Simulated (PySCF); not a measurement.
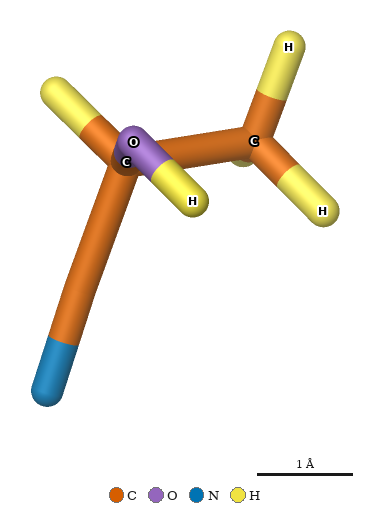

This is the input geometry for a relaxation of C₃H₅NO. A stick model, seen from a free direction.

The start comes from GFN2-xTB.

All numbers below come from PySCF, PBE0-D3(BJ)/def2-SVP geometry optimisation, gas phase.

```xyz
10

C    -1.0422   -0.3189   -0.1713
C     0.2457    0.2250    0.4603
O     0.5130    1.5590    0.0893
C     1.3560   -0.6515    0.1073
N     2.2246   -1.3182   -0.2199
H    -1.8726    0.3338    0.0861
H    -1.2479   -1.3211    0.1951
H    -0.9454   -0.3559   -1.2556
H     0.1538    0.2423    1.5541
H     0.6238    1.6101   -0.8679
```

Question: Predict the outcome.

Answer: After 7 geometry steps the energy has fallen by 3.63 kJ/mol. Largest force component: 1.4 eV/Å at the start, 0.013 eV/Å at the end. N5 moves most after the best rigid fit: 0.055 Å. By element the largest moves are N 0.055 Å, H 0.032 Å, C 0.028 Å, O 0.005 Å. Near-neighbour distances that change, for instance: C2–C4 1.458 → 1.480 Å, C4–N5 1.143 → 1.157 Å, C2–O3 1.410 → 1.398 Å, C1–H6 1.087 → 1.099 Å. The run took roughly 24 core-seconds on a shared host.

Step by step:

```json
{"step": "0", "E − E(0), kJ/mol": "0.00", "largest force component, eV/Å": "1.4397"}
{"step": "1", "E − E(0), kJ/mol": "-0.36", "largest force component, eV/Å": "0.6041"}
{"step": "2", "E − E(0), kJ/mol": "-2.46", "largest force component, eV/Å": "0.0983"}
{"step": "3", "E − E(0), kJ/mol": "-2.96", "largest force component, eV/Å": "0.0863"}
{"step": "4", "E − E(0), kJ/mol": "-3.23", "largest force component, eV/Å": "0.1146"}
{"step": "5", "E − E(0), kJ/mol": "-3.55", "largest force component, eV/Å": "0.0829"}
{"step": "6", "E − E(0), kJ/mol": "-3.62", "largest force component, eV/Å": "0.0408"}
{"step": "7", "E − E(0), kJ/mol": "-3.63", "largest force component, eV/Å": "0.0132"}
```

Final geometry:

```xyz
10

C    -1.0431   -0.3082   -0.1690
C     0.2439    0.2290    0.4434
O     0.5105    1.5547    0.0876
C     1.3833   -0.6551    0.1128
N     2.2698   -1.3328   -0.1930
H    -1.8745    0.3550    0.1075
H    -1.2608   -1.3259    0.1854
H    -0.9656   -0.3397   -1.2670
H     0.1517    0.2272    1.5421
H     0.5935    1.6005   -0.8724
```

The end point in the same view:

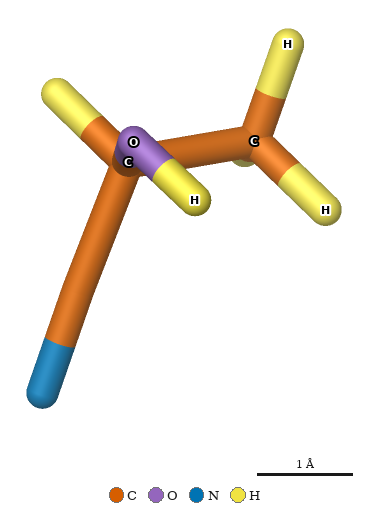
